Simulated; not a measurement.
C$_{9}$H$_{6}$N$_{2}$ (SMILES CC#Cc1ccc(C#N)nc1)

The calculation's input:

```
crystal:
  periodic: [false, false, false]
  atoms:
    - {symbol: C, position_ang: [2.847486, -0.035708, 2.597005]}
    - {symbol: C, position_ang: [1.920645, -0.177964, 1.483100]}
    - {symbol: C, position_ang: [1.147617, -0.294879, 0.552486]}
    - {symbol: C, position_ang: [0.237728, -0.440279, -0.534938]}
    - {symbol: C, position_ang: [0.132494, 0.525413, -1.553319]}
    - {symbol: C, position_ang: [-0.774449, 0.326836, -2.588093]}
    - {symbol: C, position_ang: [-1.556714, -0.839763, -2.575956]}
    - {symbol: C, position_ang: [-2.508302, -1.075321, -3.636078]}
    - {symbol: C, position_ang: [-0.603461, -1.575191, -0.630985]}
    - {symbol: N, position_ang: [-3.264159, -1.236969, -4.501058]}
    - {symbol: N, position_ang: [-1.469681, -1.770396, -1.614065]}
    - {symbol: H, position_ang: [3.891587, -0.014599, 2.243260]}
    - {symbol: H, position_ang: [2.662434, 0.900418, 3.149294]}
    - {symbol: H, position_ang: [2.747782, -0.872774, 3.306626]}
    - {symbol: H, position_ang: [0.760114, 1.417654, -1.522995]}
    - {symbol: H, position_ang: [-0.883863, 1.053230, -3.394623]}
    - {symbol: H, position_ang: [-0.549005, -2.347386, 0.143397]}
basis:
  gaussian:
    orbitals: def2-SVPD
total_charge: 0
hamiltonian:
  xc: pbe0
output:
  forces: true
  orbitals: {seedname: orbitals}
```

Command:

```sh
dft run input.yaml --threads 8 --pin off --max-ram 13920MiB --events-out events.jsonl --progress --plain --runs-dir runs
```

Geometry: B3LYP-D3(BJ)/def2-SVP.

Level of theory: isolated molecule in a Gaussian basis; Kohn-Sham density functional theory, functional PBE0.

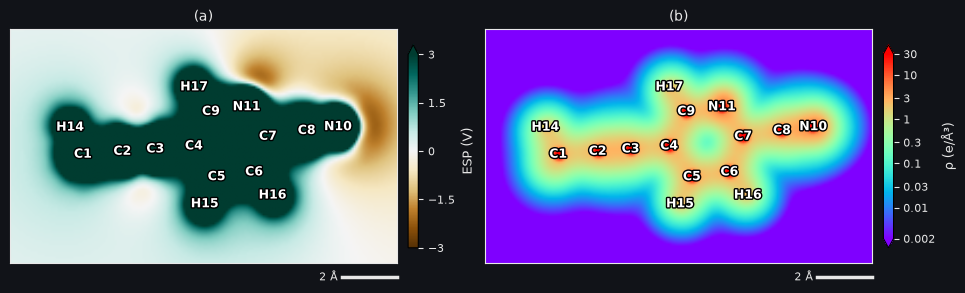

Figure 1. (a) electrostatic potential; (b) total electron density on the plane of atoms N11, C9 and H17.

Read the bonding off the picture.

The plane passes through C, N and H nuclei. C–N (1.16 Å): the density is about 3.4 e/Å³ at the midpoint. C–C (1.22 Å): ρ at the midpoint is about 2.6 e/Å³. C–H (1.09 Å): the density is about 2 e/Å³ at the midpoint. C–N (1.32 Å): ρ at the midpoint is about 2.5 e/Å³. C–C (1.39 Å): ρ at the midpoint is about 2.1 e/Å³. In this plane, outside the dense part of the molecule, the potential is most negative (−2.2 V) near N10.

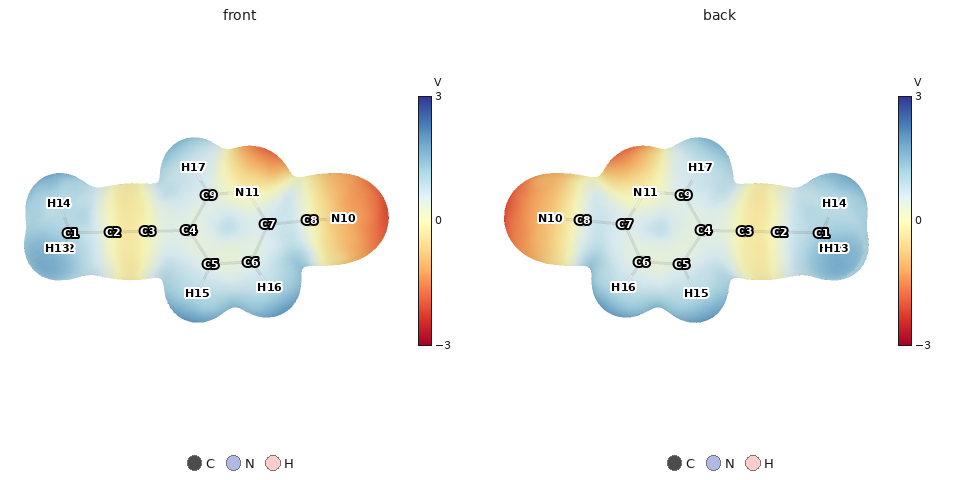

Figure 2. The electrostatic potential painted on the density surface at 0.004 e/bohr³, seen from the front and from behind; red is negative and blue positive.

Where is the surface potential most negative and most positive?

The most negative region (about −2.1 V) lies over N10, the most positive (about +1.9 V) over H15 and H16. N10 is a likely acceptor of a hydrogen bond.

What dipole moment does the calculation give?

Its dipole moment is 7.15 D.

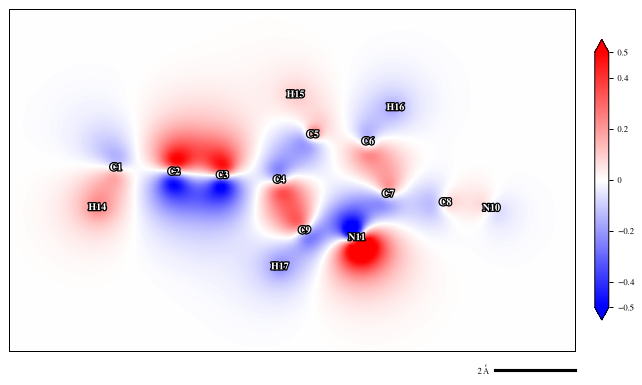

Figure 3. The HOMO−1 on the plane of atoms C7, C6 and H16 (values in Å⁻³ᐟ²; the overall sign is arbitrary).

Where does this orbital lie, and at what energy?

By Hirshfeld shares it lies mainly on N11 (about 30 %), C2 (about 20 %), C3 (about 20 %) and C9 (about 5 %). Its energy is −7.99 eV.

The run behind this (17 atoms in its input) took 6 s of wall time on 8 threads of Arm Neoverse V2. The host was shared, and the program was a development build.
